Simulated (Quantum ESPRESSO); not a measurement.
**Geometry relaxation, with input and output: C**

- system: C (2 atoms in the cell)
- method: Kohn-Sham DFT of a periodic cell, PBE, SSSP 1.3 efficiency PBE, no spin polarisation (Quantum ESPRESSO 7.5)

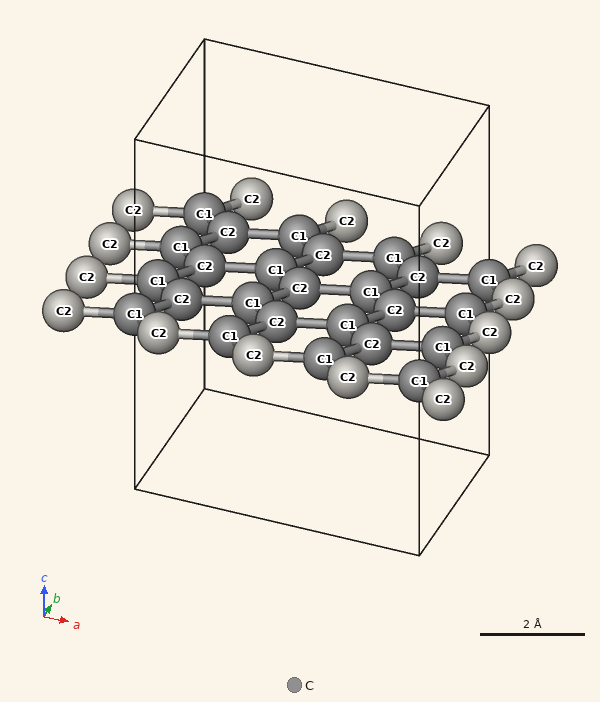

*The input geometry (ball-and-stick view of the 3 × 3 repeat of the cell, with the vacuum cut short, seen slightly off an axis; neighbours outside the cell are drawn fainter; atoms are numbered from 1 in the order of the input).*

Near neighbours in the crystal (not all of them lie inside the picture): C has 3 C at 1.39 Å.

### Key numbers

```tsv
quantity	value
outcome	converged
electrons treated	8
free energy	−501.8031 eV
Fermi energy	−1.597 eV
gap on the k-point mesh	none (metallic)
final volume	80.60 Å³
largest force (length of the vector)	under 0.001 eV/Å
hardware	1 thread of Arm Neoverse V1, 24 GiB of memory available, shared host
wall time	18 s
peak memory	0.13 GiB
```

Notes on the run: negative rho.

### Input file
```
&CONTROL
  calculation = 'relax'
  prefix = 'pwscf'
  outdir = './tmp'
  pseudo_dir = './pseudo'
  tprnfor = .true.
  disk_io = 'low'
  nstep = 40
  forc_conv_thr = 0.0004
  etot_conv_thr = 1d-05
/
&SYSTEM
  ibrav = 0
  nat = 2
  ntyp = 1
  ecutwfc = 55
  ecutrho = 440
  nbnd = 9
  occupations = 'smearing'
  smearing = 'mv'
  degauss = 0.00734986
/
&ELECTRONS
  conv_thr = 4d-10
  electron_maxstep = 120
  mixing_beta = 0.5
/
&IONS
  ion_dynamics = 'bfgs'
/
ATOMIC_SPECIES
C     12.0110 C.pbe-n-kjpaw_psl.1.0.0.UPF
CELL_PARAMETERS angstrom
   2.4117800000    0.0000000000    0.0000000000
  -1.2058900000    2.0886627483    0.0000000000
   0.0000000000    0.0000000000   16.0000000000
ATOMIC_POSITIONS crystal
C      0.0000000000    0.0000000000    0.5000000000
C      0.3333333333    0.6666666667    0.5000000000
K_POINTS automatic
18 18 1 0 0 0
```

Run as:
```bash
OMP_NUM_THREADS=1 pw.x -in pw.in > pw.out
```

### The program's output
```
This program is part of the open-source Quantum ESPRESSO suite
     for quantum simulation of materials; please cite
         "P. Giannozzi et al., J. Phys.:Condens. Matter 21 395502 (2009);
         "P. Giannozzi et al., J. Phys.:Condens. Matter 29 465901 (2017);
         "P. Giannozzi et al., J. Chem. Phys. 152 154105 (2020);
          URL
     in publications or presentations arising from this work. More details at

     file C.pbe-n-kjpaw_psl.1.0.0.UPF: wavefunction(s)  2S 2P renormalized
     Message from routine setup:
     using ibrav=0 with symmetry is DISCOURAGED, use correct ibrav instead

     G-vector sticks info
     --------------------
     sticks:   dense  smooth     PW     G-vecs:    dense   smooth      PW
     Sum         637     313     97                84801    30059    5253

     Using Slab Decomposition

     bravais-lattice index     =            0
     lattice parameter (alat)  =       4.5576  a.u.
     unit-cell volume          =     543.9044 (a.u.)^3
     number of atoms/cell      =            2
     number of atomic types    =            1
     number of electrons       =         8.00
     number of Kohn-Sham states=            9
     kinetic-energy cutoff     =      55.0000  Ry
     charge density cutoff     =     440.0000  Ry
     scf convergence threshold =      4.0E-10
     mixing beta               =       0.5000
     number of iterations used =            8  plain     mixing
     energy convergence thresh.=      1.0E-05
     force convergence thresh. =      4.0E-04
     Exchange-correlation= SLA  PW   PBX  PBC
                           (   1   4   3   4   0   0   0)
     nstep                     =           40

     celldm(1)=   4.557604  celldm(2)=   0.000000  celldm(3)=   0.000000
     celldm(4)=   0.000000  celldm(5)=   0.000000  celldm(6)=   0.000000

     crystal axes: (cart. coord. in units of alat)
               a(1) = (   1.000000   0.000000   0.000000 )
               a(2) = (  -0.500000   0.866025   0.000000 )
               a(3) = (   0.000000   0.000000   6.634104 )

     reciprocal axes: (cart. coord. in units 2 pi/alat)
               b(1) = (  1.000000  0.577350 -0.000000 )
               b(2) = (  0.000000  1.154701  0.000000 )
               b(3) = (  0.000000 -0.000000  0.150736 )

     PseudoPot. # 1 for C  read from file:
     C.pbe-n-kjpaw_psl.1.0.0.UPF
     Pseudo is Projector augmented-wave + core cor, Zval =  4.0
     Generated using "atomic" code by A. Dal Corso  v.5.1
     Shape of augmentation charge: PSQ
     Using radial grid of 1073 points,  4 beta functions with:
                l(1) =   0
                l(2) =   0
                l(3) =   1
                l(4) =   1
     Q(r) pseudized with 0 coefficients

     atomic species   valence    mass     pseudopotential
     C                 4.00    12.01100     C ( 1.00)

     24 Sym. Ops., with inversion, found (12 have fractional translation)

   Cartesian axes

     site n.     atom                  positions (alat units)
         1        C      tau(   1) = (   0.0000000   0.0000000   3.3170521  )
         2        C      tau(   2) = (  -0.0000000   0.5773503   3.3170521  )

     number of k points=    37  Marzari-Vanderbilt smearing, width (Ry)=  0.0073
                       cart. coord. in units 2pi/alat
        k(    1) = (   0.0000000   0.0000000   0.0000000), wk =   0.0061728
        k(    2) = (   0.0000000   0.0641500   0.0000000), wk =   0.0370370
        k(    3) = (   0.0000000   0.1283001   0.0000000), wk =   0.0370370
        k(    4) = (   0.0000000   0.1924501   0.0000000), wk =   0.0370370
        k(    5) = (   0.0000000   0.2566001   0.0000000), wk =   0.0370370
        k(    6) = (   0.0000000   0.3207501   0.0000000), wk =   0.0370370
        k(    7) = (   0.0000000   0.3849002   0.0000000), wk =   0.0370370
        k(    8) = (   0.0000000   0.4490502   0.0000000), wk =   0.0370370
        k(    9) = (   0.0000000   0.5132002   0.0000000), wk =   0.0370370
        k(   10) = (   0.0000000  -0.5773503   0.0000000), wk =   0.0185185
        k(   11) = (   0.0555556   0.0962250   0.0000000), wk =   0.0370370
        k(   12) = (   0.0555556   0.1603751   0.0000000), wk =   0.0740741
        k(   13) = (   0.0555556   0.2245251   0.0000000), wk =   0.0740741
        k(   14) = (   0.0555556   0.2886751   0.0000000), wk =   0.0740741
        k(   15) = (   0.0555556   0.3528252   0.0000000), wk =   0.0740741
        k(   16) = (   0.0555556   0.4169752   0.0000000), wk =   0.0740741
        k(   17) = (   0.0555556   0.4811252   0.0000000), wk =   0.0740741
        k(   18) = (   0.0555556   0.5452753   0.0000000), wk =   0.0740741
        k(   19) = (   0.1111111   0.1924501   0.0000000), wk =   0.0370370
        k(   20) = (   0.1111111   0.2566001   0.0000000), wk =   0.0740741
        k(   21) = (   0.1111111   0.3207501   0.0000000), wk =   0.0740741
        k(   22) = (   0.1111111   0.3849002   0.0000000), wk =   0.0740741
        k(   23) = (   0.1111111   0.4490502   0.0000000), wk =   0.0740741
        k(   24) = (   0.1111111   0.5132002   0.0000000), wk =   0.0740741
        k(   25) = (   0.1111111   0.5773503   0.0000000), wk =   0.0370370
        k(   26) = (   0.1666667   0.2886751   0.0000000), wk =   0.0370370
        k(   27) = (   0.1666667   0.3528252   0.0000000), wk =   0.0740741
        k(   28) = (   0.1666667   0.4169752   0.0000000), wk =   0.0740741
        k(   29) = (   0.1666667   0.4811252   0.0000000), wk =   0.0740741
        k(   30) = (   0.1666667   0.5452753   0.0000000), wk =   0.0740741
        k(   31) = (   0.2222222   0.3849002   0.0000000), wk =   0.0370370
        k(   32) = (   0.2222222   0.4490502   0.0000000), wk =   0.0740741
        k(   33) = (   0.2222222   0.5132002   0.0000000), wk =   0.0740741
        k(   34) = (   0.2222222   0.5773503   0.0000000), wk =   0.0370370
        k(   35) = (   0.2777778   0.4811252   0.0000000), wk =   0.0370370
        k(   36) = (   0.2777778   0.5452753   0.0000000), wk =   0.0740741
        k(   37) = (   0.3333333   0.5773503   0.0000000), wk =   0.0123457

     Dense  grid:    84801 G-vectors     FFT dimensions: (  36,  36, 216)

     Smooth grid:    30059 G-vectors     FFT dimensions: (  24,  24, 144)

     Initial potential from superposition of free atoms

     starting charge       7.9999, renormalised to       8.0000

     negative rho (up, down):  3.595E-06 0.000E+00
     Starting wfcs are    8 randomized atomic wfcs +    1 random wfcs

     Self-consistent Calculation

     iteration #  1     ecut=    55.00 Ry     beta= 0.50
     Davidson diagonalization with overlap
     ethr =  1.00E-02,  avg # of iterations =  8.0

     negative rho (up, down):  1.054E-05 0.000E+00

     total energy              =     -36.87042272 Ry
     estimated scf accuracy    <       0.23750462 Ry

     iteration #  2     ecut=    55.00 Ry     beta= 0.50
     Davidson diagonalization with overlap
     ethr =  2.97E-03,  avg # of iterations =  2.9

     negative rho (up, down):  2.933E-05 0.000E+00

     total energy              =     -36.87825013 Ry
     estimated scf accuracy    <       0.02075408 Ry

     iteration #  3     ecut=    55.00 Ry     beta= 0.50
     Davidson diagonalization with overlap
     ethr =  2.59E-04,  avg # of iterations =  7.1

     negative rho (up, down):  3.710E-05 0.000E+00

     total energy              =     -36.88180033 Ry
     estimated scf accuracy    <       0.00061901 Ry

     iteration #  4     ecut=    55.00 Ry     beta= 0.50
     Davidson diagonalization with overlap
     ethr =  7.74E-06,  avg # of iterations =  6.0

     negative rho (up, down):  3.133E-05 0.000E+00

     total energy              =     -36.88183104 Ry
     estimated scf accuracy    <       0.00009915 Ry

     iteration #  5     ecut=    55.00 Ry     beta= 0.50
     Davidson diagonalization with overlap
     ethr =  1.24E-06,  avg # of iterations =  3.4

     negative rho (up, down):  2.992E-05 0.000E+00

     total energy              =     -36.88184998 Ry
     estimated scf accuracy    <       0.00000054 Ry

     iteration #  6     ecut=    55.00 Ry     beta= 0.50
     Davidson diagonalization with overlap
     ethr =  6.72E-09,  avg # of iterations =  2.8

     negative rho (up, down):  2.974E-05 0.000E+00

     total energy              =     -36.88185015 Ry
     estimated scf accuracy    <       0.00000016 Ry

     iteration #  7     ecut=    55.00 Ry     beta= 0.50
     Davidson diagonalization with overlap
     ethr =  1.98E-09,  avg # of iterations =  2.0

     negative rho (up, down):  2.993E-05 0.000E+00

     End of self-consistent calculation

          k = 0.0000 0.0000 0.0000 (  3815 PWs)   bands (ev):

   -21.6832  -9.6947  -4.6335  -4.6335   1.3988   2.2359   2.5407   4.1900
     4.9346

          k = 0.0000 0.0642 0.0000 (  3803 PWs)   bands (ev):

   -21.6074  -9.6027  -4.9390  -4.8015   1.5024   2.3407   2.6462   4.2943
     5.0378

          k = 0.0000 0.1283 0.0000 (  3765 PWs)   bands (ev):

   -21.3805  -9.3276  -5.7800  -5.2467   1.8133   2.6551   2.9629   4.6070
     5.3475

          k = 0.0000 0.1925 0.0000 (  3777 PWs)   bands (ev):

   -21.0033  -8.8726  -6.9917  -5.8439   2.3314   3.1782   3.4907   5.1267
     5.8619

          k = 0.0000 0.2566 0.0000 (  3761 PWs)   bands (ev):

   -20.4778  -8.4137  -8.2442  -6.4769   3.0560   3.9068   4.2295   5.8418
     6.5637

          k = 0.0000 0.3208 0.0000 (  3755 PWs)   bands (ev):

   -19.8069  -9.9276  -7.4541  -7.0653   3.9855   4.7814   5.1786   5.3232
     6.9109

          k = 0.0000 0.3849 0.0000 (  3739 PWs)   bands (ev):

   -18.9951 -11.4532  -7.5589  -6.5259   3.5677   5.1154   6.0238   6.3287
     6.7675

          k = 0.0000 0.4491 0.0000 (  3732 PWs)   bands (ev):

   -18.0501 -12.9354  -7.9279  -5.5128   1.9882   6.3729   6.6745   7.3650
     7.7208

          k = 0.0000 0.5132 0.0000 (  3734 PWs)   bands (ev):

   -16.9941 -14.3237  -8.1553  -4.5643   0.6786   6.4743   8.0055   8.9059
     9.2983

          k = 0.0000-0.5774 0.0000 (  3744 PWs)   bands (ev):

   -16.1313 -15.2989  -8.2319  -4.1068   0.0975   6.4448   9.6404   9.7828
    10.5408

          k = 0.0556 0.0962 0.0000 (  3777 PWs)   bands (ev):

   -21.4561  -9.4191  -5.4832  -5.1373   1.7097   2.5504   2.8573   4.5028
     5.2443

          k = 0.0556 0.1604 0.0000 (  3777 PWs)   bands (ev):

   -21.1540  -9.0540  -6.4534  -5.7154   2.1243   2.9692   3.2796   4.9194
     5.6577

          k = 0.0556 0.2245 0.0000 (  3764 PWs)   bands (ev):

   -20.7027  -8.5120  -7.7268  -6.3746   2.7460   3.5957   3.9131   5.5404
     6.2746

          k = 0.0556 0.2887 0.0000 (  3768 PWs)   bands (ev):

   -20.1046  -9.1683  -7.8016  -7.0117   3.5735   4.4216   4.7574   5.9726
     6.4199

          k = 0.0556 0.3528 0.0000 (  3747 PWs)   bands (ev):

   -19.3632 -10.6730  -7.5670  -6.9394   4.3317   4.6047   5.5098   5.8113
     7.1626

          k = 0.0556 0.4170 0.0000 (  3731 PWs)   bands (ev):

   -18.4844 -12.1689  -8.0058  -5.9593   2.7300   5.8320   6.7383   6.9623
     7.1304

          k = 0.0556 0.4811 0.0000 (  3734 PWs)   bands (ev):

   -17.4805 -13.6032  -8.3076  -4.9473   1.2627   6.8268   7.3183   8.1779
     8.5618

          k = 0.0556 0.5453 0.0000 (  3732 PWs)   bands (ev):

   -16.4108 -14.8934  -8.4610  -4.1636   0.2415   6.7889   8.9071   9.7955
    10.2432

          k = 0.1111 0.1925 0.0000 (  3767 PWs)   bands (ev):

   -20.7778  -8.6016  -7.3736  -6.4680   2.6428   3.4918   3.8077   5.4384
     6.1760

          k = 0.1111 0.2566 0.0000 (  3760 PWs)   bands (ev):

   -20.2539  -8.5457  -7.9766  -7.2525   3.3678   4.2206   4.5470   6.1537
     6.4488

          k = 0.1111 0.3208 0.0000 (  3758 PWs)   bands (ev):

   -19.5853  -9.9097  -7.9247  -7.1908   4.2979   4.8973   5.2076   5.4969
     7.0955

          k = 0.1111 0.3849 0.0000 (  3740 PWs)   bands (ev):

   -18.7768 -11.3516  -8.4577  -6.2664   3.3860   5.4300   6.3067   6.6563
     7.9944

          k = 0.1111 0.4491 0.0000 (  3746 PWs)   bands (ev):

   -17.8372 -12.7855  -8.8444  -5.2541   1.8812   6.7557   7.6375   7.8446
     8.0557

          k = 0.1111 0.5132 0.0000 (  3732 PWs)   bands (ev):

   -16.7895 -14.1442  -9.0791  -4.2964   0.6084   7.7335   8.3143   9.1373
     9.6128

          k = 0.1111 0.5774 0.0000 (  3726 PWs)   bands (ev):

   -15.9403 -15.0992  -9.1577  -3.8256   0.0293   7.7151   9.9120  10.0711
    10.5002

          k = 0.1667 0.2887 0.0000 (  3759 PWs)   bands (ev):

   -19.6595  -9.4803  -8.2325  -7.2751   4.1955   5.0503   5.1723   5.3919
     6.9818

          k = 0.1667 0.3528 0.0000 (  3744 PWs)   bands (ev):

   -18.9238 -10.6320  -9.0319  -6.4226   3.7954   5.2264   6.0800   6.4473
     7.9933

          k = 0.1667 0.4170 0.0000 (  3747 PWs)   bands (ev):

   -18.0538 -11.9460  -9.5795  -5.4497   2.3797   6.4564   7.2967   7.7119
     9.2488

          k = 0.1667 0.4811 0.0000 (  3734 PWs)   bands (ev):

   -17.0634 -13.2857  -9.9245  -4.4318   1.0389   7.8752   8.6588   9.1139
     9.2340

          k = 0.1667 0.5453 0.0000 (  3732 PWs)   bands (ev):

   -16.0161 -14.5205 -10.0932  -3.6140   0.0506   9.0614   9.4964   9.9395
    10.8672

          k = 0.2222 0.3849 0.0000 (  3733 PWs)   bands (ev):

   -18.1264 -11.4357 -10.0664  -5.5167   2.5769   6.3549   7.1777   7.6074
     9.0491

          k = 0.2222 0.4491 0.0000 (  3736 PWs)   bands (ev):

   -17.2037 -12.4815 -10.7486  -4.5130   1.3340   7.6753   8.3934   8.9756
    10.1211

          k = 0.2222 0.5132 0.0000 (  3731 PWs)   bands (ev):

   -16.1829 -13.6675 -11.0885  -3.5230   0.1911   9.1674   9.4053  10.5290
    10.6739

          k = 0.2222 0.5774 0.0000 (  3732 PWs)   bands (ev):

   -15.3683 -14.5504 -11.1920  -2.9876  -0.3973   9.6828  10.5663  10.6841
    10.9329

          k = 0.2778 0.4811 0.0000 (  3727 PWs)   bands (ev):

   -16.2454 -13.1002 -11.7043  -3.5015   0.2684   9.0677   9.1927  10.4433
    10.8286

          k = 0.2778 0.5453 0.0000 (  3723 PWs)   bands (ev):

   -15.2456 -13.9702 -12.1550  -2.5678  -0.6870   9.2666  10.5687  11.8206
    11.9951

          k = 0.3333 0.5774 0.0000 (  3714 PWs)   bands (ev):

   -14.4185 -14.4185 -12.6828  -1.6105  -1.6105   9.1043  11.6993  11.6993
    12.1662

     the Fermi energy is    -1.5966 ev

!    total energy              =     -36.88185018 Ry
     total all-electron energy =      -152.410046 Ry
     estimated scf accuracy    <          3.6E-10 Ry
     smearing contrib. (-TS)   =      -0.00002978 Ry
     internal energy E=F+TS    =     -36.88182040 Ry

     The total energy is F=E-TS. E is the sum of the following terms:
     one-electron contribution =    -178.09302960 Ry
     hartree contribution      =      90.68896791 Ry
     xc contribution           =      -9.37560539 Ry
     ewald contribution        =      72.23634541 Ry
     one-center paw contrib.   =     -12.33849874 Ry

     convergence has been achieved in   7 iterations

     negative rho (up, down):  2.993E-05 0.000E+00

     Forces acting on atoms (cartesian axes, Ry/au):

     atom    1 type  1   force =     0.00000000    0.00000000    0.00000000
     atom    2 type  1   force =     0.00000000    0.00000000    0.00000000

     Total force =     0.000000     Total SCF correction =     0.000000

     BFGS Geometry Optimization
     Energy error            =      0.0E+00 Ry
     Gradient error          =      0.0E+00 Ry/Bohr

     bfgs converged in   1 scf cycles and   0 bfgs steps
     (criteria: energy <  1.0E-05 Ry, force <  4.0E-04 Ry/Bohr)

     End of BFGS Geometry Optimization

     Final energy             =     -36.8818501828 Ry
Begin final coordinates

ATOMIC_POSITIONS (crystal)
C                0.0000000000        0.0000000000        0.5000000000
C                0.3333333333        0.6666666667        0.5000000000
End final coordinates

=------------------------------------------------------------------------------=
   JOB DONE.
=------------------------------------------------------------------------------=
```

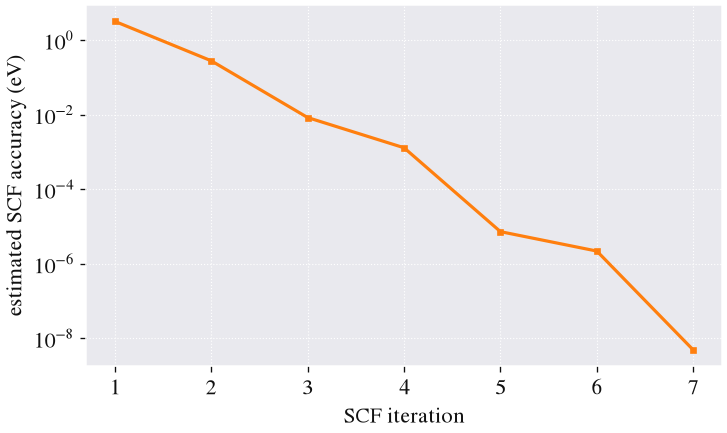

*Convergence of the self-consistent field: estimated SCF accuracy against the iteration.*

The field takes 7 iterations in all.
